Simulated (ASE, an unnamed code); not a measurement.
# Random rock-salt alloy of CaS and PbS (64 atoms) in motion, part 2 of 2

Wanted: a short trajectory of random rock-salt alloy of CaS and PbS (64 atoms) with its pair distributions.

unnamed code; Kohn-Sham DFT, PBE, PAW (set soft_2), plane waves.

The cell: 28 Ca, 32 S and 4 Pb. The host structure and its lattice constant were typed by rule, without a check against the phase diagram. The Brillouin zone is sampled at Γ only, in a cell whose shortest periodic width is 11 Å. The levels lack spin–orbit coupling.

So far. Step 2 (Dynamics started at 300 K): Over the second half of 218 fs the temperature averages 232 K with swings of 14 K r.m.s. The conserved energy stays within 0.029 meV/atom, peak to peak. From first frame to last Pb has the largest mean square displacement, 0.031 Å² at the end; the farthest move is 0.30 Å. The mean temperature of 232 K lies well off the 300 K of the input, so the thermostat hasn't yet brought the run to equilibrium. The run spans 0.22 ps, too short for its means to be equilibrium values.

### 3. Distances and neighbours late in the run

The g(r) is a mean over the second half; what follows it is taken at the last frame.

Density 3.30 g/cm³, 23.40 Å³ an atom.

Mean of 15 frames. Pair distribution functions g(r), in bins of 0.2 Å:

| r (Å) | total | S-S | S-Ca | S-Pb | Ca-Ca | Ca-Pb | Pb-Pb |
| --- | --- | --- | --- | --- | --- | --- | --- |
| 2.50 | 0.02 | 0.00 | 0.05 | 0.00 | 0.00 | 0.00 | 0.00 |
| 2.70 | 1.74 | 0.00 | 3.63 | 2.32 | 0.00 | 0.00 | 0.00 |
| 2.90 | 4.56 | 0.00 | 9.42 | 7.08 | 0.00 | 0.00 | 0.00 |
| 3.10 | 0.51 | 0.00 | 0.65 | 3.62 | 0.00 | 0.00 | 0.00 |
| 3.30 | 0.00 | 0.00 | 0.00 | 0.03 | 0.00 | 0.00 | 0.00 |
| 3.50 | 0.00 | 0.00 | 0.00 | 0.00 | 0.00 | 0.00 | 0.00 |
| 3.70 | 0.09 | 0.27 | 0.00 | 0.00 | 0.08 | 0.23 | 0.00 |
| 3.90 | 2.31 | 4.77 | 0.00 | 0.00 | 4.32 | 5.05 | 3.78 |
| 4.10 | 3.94 | 7.46 | 0.00 | 0.00 | 8.60 | 7.33 | 5.30 |
| 4.30 | 0.47 | 1.07 | 0.00 | 0.00 | 0.65 | 1.10 | 4.00 |
| 4.50 | 0.03 | 0.09 | 0.01 | 0.00 | 0.00 | 0.00 | 0.00 |
| 4.70 | 0.28 | 0.00 | 0.52 | 0.87 | 0.00 | 0.00 | 0.00 |
| 4.90 | 1.73 | 0.00 | 3.56 | 2.82 | 0.00 | 0.00 | 0.00 |
| 5.10 | 0.97 | 0.00 | 1.91 | 2.21 | 0.00 | 0.00 | 0.00 |
| 5.30 | 0.05 | 0.04 | 0.07 | 0.17 | 0.00 | 0.00 | 0.00 |
| 5.50 | 0.19 | 0.40 | 0.00 | 0.00 | 0.26 | 0.67 | 0.97 |
| 5.70 | 1.16 | 2.25 | 0.00 | 0.00 | 2.60 | 1.70 | 2.29 |
| 5.90 | 0.33 | 0.66 | 0.00 | 0.07 | 0.58 | 0.89 | 1.29 |
| 6.10 | 0.21 | 0.07 | 0.32 | 0.78 | 0.00 | 0.00 | 0.00 |
| 6.30 | 2.69 | 0.00 | 5.49 | 4.67 | 0.00 | 0.00 | 0.00 |
| 6.50 | 2.41 | 0.01 | 4.83 | 4.62 | 0.00 | 0.00 | 0.00 |
| 6.70 | 0.37 | 0.42 | 0.29 | 0.77 | 0.22 | 0.88 | 0.00 |
| 6.90 | 1.96 | 3.91 | 0.00 | 0.00 | 4.00 | 4.01 | 1.56 |
| 7.10 | 2.19 | 4.33 | 0.00 | 0.00 | 4.54 | 4.12 | 2.34 |
| 7.30 | 0.20 | 0.43 | 0.00 | 0.00 | 0.28 | 0.56 | 1.12 |
| 7.50 | 0.00 | 0.00 | 0.00 | 0.00 | 0.00 | 0.00 | 0.81 |
| 7.70 | 0.01 | 0.03 | 0.00 | 0.00 | 0.00 | 0.01 | 0.00 |
| 7.90 | 0.34 | 0.78 | 0.00 | 0.00 | 0.55 | 0.72 | 0.00 |

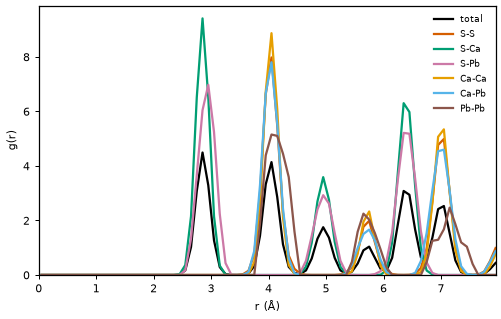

Pair distribution functions, lightly smoothed.

Bonds by pair of elements; cutoffs follow the first minimum of g(r), held within bounds set by covalent radii, and pairs that aren't listed don't count as bonded:

| pair A-B | cutoff (Å) | bonds | mean length (Å) | spread (Å) | shortest (Å) | B about A | A about B |
| --- | --- | --- | --- | --- | --- | --- | --- |
| S-Ca | 3.43 | 168 | 2.85 | 0.094 | 2.53 | 5.25 | 6 |
| S-Pb | 3.52 | 24 | 2.98 | 0.103 | 2.70 | 0.75 | 6 |

How many atoms have how many bonded neighbours:

| element | mean | 6 |
| --- | --- | --- |
| Ca | 6 | 28 |
| Pb | 6 | 4 |
| S | 6 | 32 |

Bond angles (no mean is given where the spread exceeds 20°):

| angle | count | mean (°) | spread (°) |
| --- | --- | --- | --- |
| S-Ca-S | 420 | - | - |
| Ca-S-Ca | 368 | - | - |
| Ca-S-Pb | 104 | - | - |
| S-Pb-S | 60 | - | - |
| Pb-S-Pb | 8 | - | - |

First main peaks of g(r), for some of the pairs, lie near 4.02 Å (S-S), 2.84 Å (S-Ca), 3.02 Å (S-Pb), 4.04 Å (Ca-Ca) and 4.02 Å (Ca-Pb). By these cutoffs all Ca atoms have 6, all Pb atoms have 6 and all S atoms have 6 bonded neighbours.

### 4. Single point at the last frame

The last frame is solved once more, with the analyses that the dynamics left out.

input.yaml reads:

```yaml
crystal:
  lattice:
    - [11.4416, 0.0, 0.0]
    - [0.0, 11.4416, 0.0]
    - [0.0, 0.0, 11.4416]
  atoms:
    - { symbol: Ca, position: [0.00811, 0.00816, 6.0e-05] }
    - { symbol: S, position: [0.26438, 0.99645, 0.00617] }
    - { symbol: Ca, position: [0.99632, 0.26147, 0.25457] }
    - { symbol: S, position: [0.24415, 0.24835, 0.24155] }
    [... 54 atom lines left out ...]
    - { symbol: Ca, position: [0.49456, 0.76162, 0.7395] }
    - { symbol: S, position: [0.74559, 0.77348, 0.75017] }
    - { symbol: Pb, position: [0.73643, 0.50293, 0.76009] }
    - { symbol: S, position: [0.48055, 0.50016, 0.74428] }
    - { symbol: Ca, position: [0.75826, 0.74792, 0.50243] }
    - { symbol: S, position: [0.50734, 0.75039, 0.4971] }
kpoints:
  mp_grid: { grid: [1, 1, 1] }
hamiltonian:
  xc: pbe
scf:
  occupations: { method: gaussian, width: 0.025 }
output:
  forces: true
  stress: true
  populations: true
  dos:
    method: { smearing: { sigma: 0.1 } }
    de: 0.1
    projected: { site_lists: { Ca: [Ca], Pb: [Pb], S: [S] } }
  eigenvalues: true
  write_density: true
  write_potential: true
  volumetric_format: npy
  elf: true
```

Run with:

```sh
$ dft run input.yaml --threads 4 --pin off --max-ram 8192MiB --backend cpu --events-out ev --progress --plain --runs-dir out
```

Numbers of over 12 decimals in the logs are rounded to 6 here.

The log of the run:

```text
[...]
Crystal: 64 atoms, lattice volume = 1497.822 Å³
Basis set: ecut = 420 eV, 29279 PW (Γ), exchange–correlation on 160×160×160 points (8 copies of the dense FFT grid, shifted against one another)
Bands: 328, of which v1, the nominal top of the filled ones, is band 264 counted from 1 (263 counted from 0)
Symmetry: 1 space group operations
[...]
k-points: 1
[...]
SCF iter   1: F=—  HF=-127485.829721 eV  |F-HF|=—  |Δ(HF+E_count)|=         —  Δρ=2.22e-3  dr2=1.02e-1  ethr=1.77e-3  ⟨swp⟩=11.0  Hψ=1779  notcnv=0  defer=28
[...]
SCF iter   7: F=-127485.819961 eV  HF=-127485.819961 eV  |F-HF|=2.68e-8  |Δ(HF+E_count)|=   1.42e-7  Δρ=1.79e-6  dr2=6.15e-8  ethr=1.89e-11  ⟨swp⟩=22.0  Hψ=3323  notcnv=0
SCF 1 converged in 7 iterations: F = -127485.819961 eV  dr2 = 6.15e-8
[...]
SCF converged after 7 iterations
Free energy (F): -127485.819961 eV
[...]
Internal energy: -127485.819961 eV  (E = F + TS)
E sigma→0 (E₀):  -127485.819961 eV
Fermi energy:    7.693667 eV
[...]
--- Forces (eV/Å), atoms counted from 1 ---
  atom   1  Ca    -0.19065920    -0.49911860    -0.16850007
  atom   2  S     -0.33564483     0.29545327    -0.29158609
  atom   3  Ca    -0.03988446    -0.28366459    -0.48671006
  atom   4  S      0.28494490     0.22444635     0.01238567
  atom   5  Ca     0.32378566     0.36519601    -0.45643923
  atom   6  S      0.26702570     0.02627489     0.71550192
  atom   7  Ca    -0.29595022    -0.13131411    -0.22877437
  atom   8  S     -0.15106093     0.44824724     0.00355536
  atom   9  Pb     0.12033047     0.18136089     0.13643601
  atom  10  S     -0.23446042    -0.17549180     0.62371181
  atom  11  Ca     0.30593480    -0.00714461     0.42297688
  atom  12  S      0.19287643     0.68618717    -0.26560462
  atom  13  Ca    -0.19603832     0.15351147     0.03582364
  atom  14  S     -0.35016605    -0.08880237    -0.67283402
[...]
atom  63  Ca    -0.18036313     0.07682673    -0.04377687
  atom  64  S     -0.14257696    -0.16979760    -0.03457030
  max |Σ_I F_I| component: 7.78e-5 eV/Å
--- Stress (GPa, compression-positive) ---
        1.497738       0.062705      -0.055437
        0.062705       2.509222       0.026044
       -0.055437       0.026044       1.463480
  P = ⅓ Tr σ = 1.8235 GPa (18.235 kbar)
--- Band table (eV) ---
[...]
--- Löwdin populations: 64 sites ---
  site symbol       q [e]
     0     Ca      8.4321
     1      S      7.3037
     2     Ca      8.4087
[...]
63      S      7.3063
  spilling = 0.014818 (of n_electrons = 528.000000)
```

The job ended after 21 s (4 threads of Arm Neoverse V1, shared host; peak memory 1.7 GiB; 79 s of CPU time).

The run gave:

```
free energy                                      : -127485.8200 eV
free energy per atom                             : -1991.9659 eV/atom
SCF cycles                                       : 7
pressure                                         : 1.823 GPa
r.m.s. force component                           : 0.3638 eV/Å
longest force                                    : 1.832 eV/Å
Fermi energy                                     : 7.694 eV
gap (highest filled to lowest empty level) : 2.136 eV
spilling of the projection                       : 0.01482
```

Length of the force by element:

| element | coordination | atoms | mean length of the force (eV/Å) | spread | least | most |
| --- | --- | --- | --- | --- | --- | --- |
| Ca | all | 28 | 0.572 | 0.327 | 0.201 | 1.83 |
| Pb | all | 4 | 0.440 | 0.179 | 0.257 | 0.714 |
| S | all | 32 | 0.582 | 0.219 | 0.224 | 1.16 |

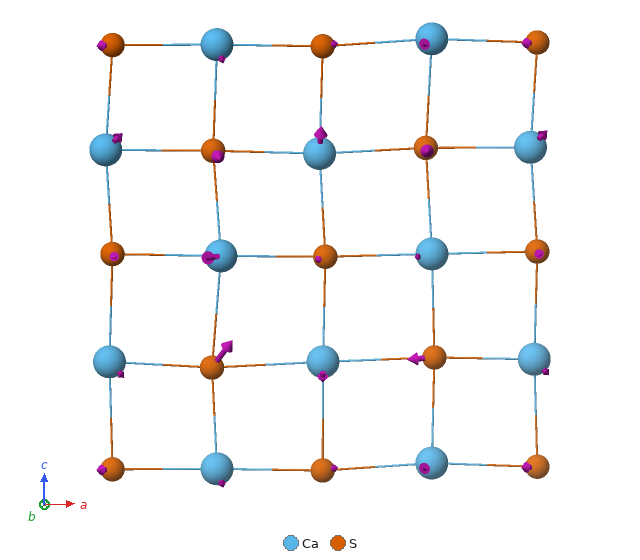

Forces as arrows; the longest in the cell is 1.83 eV/Å. Drawn is a slice 4 Å thick, seen along the normal of the ac plane.

States in the cell by windows of 1 eV, zero at the Fermi level; the larger projections on atomic orbitals stand beside the total:

| from (eV) | to (eV) | total | S p | Pb p | Ca s | S s |
| --- | --- | --- | --- | --- | --- | --- |
| -14 | -13 | 2.0 | 0.0 | 0.0 | 0.4 | 1.3 |
| -13 | -12 | 42.8 | 0.1 | 1.1 | 3.7 | 36.7 |
| -12 | -11 | 19.1 | 0.0 | 0.1 | 0.9 | 17.8 |
| -11 | -9 | 0.0 | 0.0 | 0.0 | 0.0 | 0.0 |
| -9 | -8 | 6.2 | 1.2 | 0.0 | 0.1 | 0.6 |
| -8 | -7 | 1.8 | 0.3 | 0.0 | 0.0 | 0.3 |
| -7 | -5 | 0.0 | 0.0 | 0.0 | 0.0 | 0.0 |
| -5 | -4 | 18.9 | 14.0 | 1.9 | 2.3 | 0.3 |
| -4 | -3 | 65.4 | 55.1 | 2.8 | 4.0 | 0.8 |
| -3 | -2 | 81.2 | 75.1 | 0.5 | 0.5 | 0.1 |
| -2 | -1 | 25.7 | 23.8 | 0.1 | 0.1 | 0.1 |
| -1 | 0 | 0.8 | 0.5 | 0.0 | 0.0 | 0.0 |
| 0 | 1 | 0.2 | 0.0 | 0.0 | 0.0 | 0.0 |
| 1 | 2 | 20.9 | 0.9 | 3.3 | 0.1 | 0.4 |
| 2 | 3 | 23.8 | 3.2 | 8.3 | 1.2 | 1.1 |

Between -26 and -14 eV lie 208 more states.

The stored curve holds about 472 of the 528 electrons; the rest, give or take the few that broadening carries across the Fermi level, lie in deeper levels below its range.

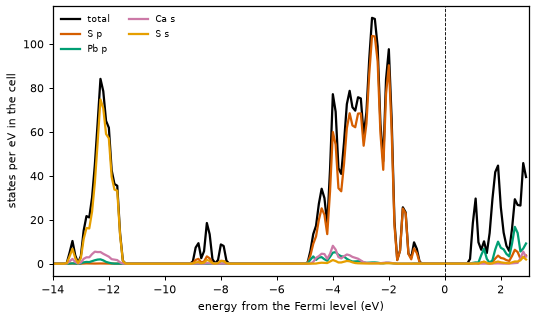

Total and projected density of states, with the broadening of the input.

The levels nearest the highest filled one (over half full), pooled over k-points and spins:

| level less the highest filled one (eV) | occupation |
| --- | --- |
| -0.818 | 2 |
| -0.807 | 2 |
| -0.416 | 2 |
| -0.380 | 2 |
| -0.358 | 2 |
| 0 | 2 |
| 2.14 | 0 |
| 2.15 | 0 |
| 2.17 | 0 |
| 2.45 | 0 |
| 2.73 | 0 |
| 2.76 | 0 |

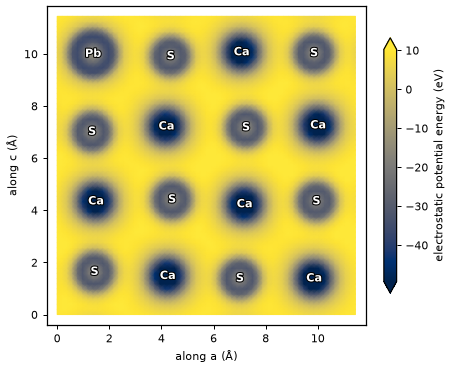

Electrostatic potential energy in the ac plane at fractional y = 0.003, with atoms of Ca and S and Pb within 0.2 Å of it. With pseudopotentials it is smooth inside the atoms' cores, unlike the true potential. The map starts off the cell's origin, so that atoms lie inside it.

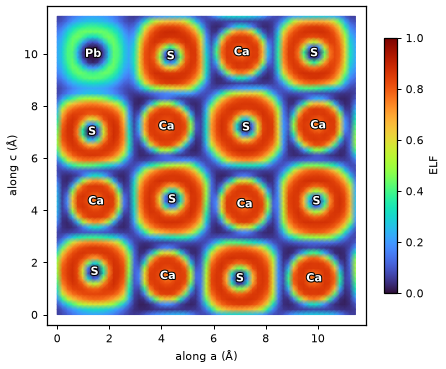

ELF in the ac plane at fractional y = 0.003, with atoms of Ca and S and Pb within 0.2 Å of it. It is the smooth field of the valence electrons, not physical close to the nuclei. The map starts off the cell's origin, so that atoms lie inside it.

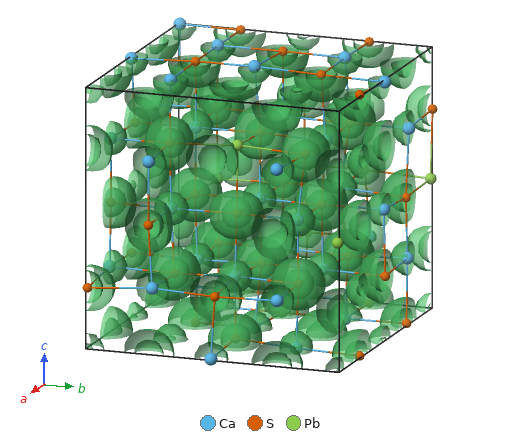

Surface of ELF = 0.81. Bonds to atoms that aren't drawn are left out.

The surroundings of Pb9, one of the 4 Pb atoms, nearest first, numbered as they follow in the input and with coordinates relative to it.

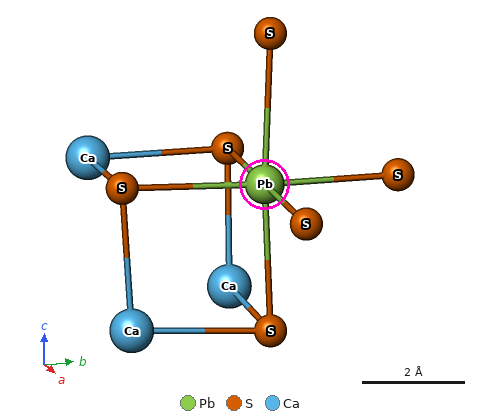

The atoms of the table, within 3.9 Å (arrows a, b, c point along x, y, z); some may hide others; the central atom is ringed.

| atom | x | y | z | distance (Å) | bonds | Fx | Fy | Fz (eV/Å) |
| --- | --- | --- | --- | --- | --- | --- | --- | --- |
| Pb9 | 0.00 | 0.00 | 0.00 | 0.00 | 6 | 0.12 | 0.18 | 0.14 |
| S16 | -0.22 | 2.81 | -0.06 | 2.82 | 6 | 0.39 | 0.03 | 0.31 |
| S32 | 0.07 | -2.95 | 0.14 | 2.96 | 6 | 0.07 | 0.35 | -0.09 |
| S42 | -2.96 | 0.11 | 0.02 | 2.96 | 6 | 0.18 | -0.45 | 0.19 |
| S10 | 2.98 | -0.03 | -0.10 | 2.98 | 6 | -0.23 | -0.18 | 0.62 |
| S6 | -0.04 | 0.13 | -3.00 | 3.00 | 6 | 0.27 | 0.03 | 0.72 |
| S14 | 0.06 | 0.10 | 3.07 | 3.07 | 6 | -0.35 | -0.09 | -0.67 |
| Ca19 | 0.00 | -2.74 | -2.78 | 3.90 | 6 | 0.21 | -0.05 | -0.23 |
| Ca37 | -2.82 | 0.11 | -2.75 | 3.94 | 6 | -0.15 | -0.02 | -0.48 |
| Ca63 | -2.76 | -2.82 | 0.08 | 3.95 | 6 | -0.18 | 0.08 | -0.04 |

The column of bonds counts only the pairs S-Ca within 3.43 Å, S-Pb within 3.52 Å; other neighbours, such as metal atoms beside each other in a compound, aren't counted, and periodic images can show an atom twice.

### 5. Summary of results

```json
{
  "mean temperature, second half": "232.2 K",
  "temperature swing, second half": "13.54 K",
  "slope of the conserved energy against time, by least squares": "0.0684 meV/atom/ps",
  "free energy per atom": "-1991.9659 eV/atom",
  "density": "3.3 g/cm³",
  "pressure": "1.823 GPa",
  "r.m.s. force component": "0.3638 eV/Å",
  "gap (highest filled to lowest empty level)": "2.136 eV",
  "wall time of the 2 DFT runs": "14 min"
}
```

In words: Over the second half of 218 fs the temperature averages 232 K with swings of 14 K r.m.s. The conserved energy stays within 0.029 meV/atom, peak to peak. The mean temperature of 232 K lies well off the 300 K of the input, so the thermostat hasn't yet brought the run to equilibrium. The run spans 0.22 ps, too short for its means to be equilibrium values. Counting bonds as in the table, all Ca atoms have 6, all Pb atoms have 6 and all S atoms have 6 bonded neighbours. Filled and empty levels are parted by 2.14 eV at Γ alone; the mesh holds the band edges only if they fold onto it, so the gap at this level can be narrower or closed.

Caveats: The pressure of 1.8 GPa is that of one thermal frame at a volume set beforehand, without the kinetic term.

[Logs are printed without paths, hosts, clocks, repeated set-up lines and the standing remarks that a program may print on its own settings, such as how far it seeks lower states.]

[Hosts, paths, dates, database ids (printed as entryN), source tags and the programs' standing remarks are cut or masked in the printed files.]
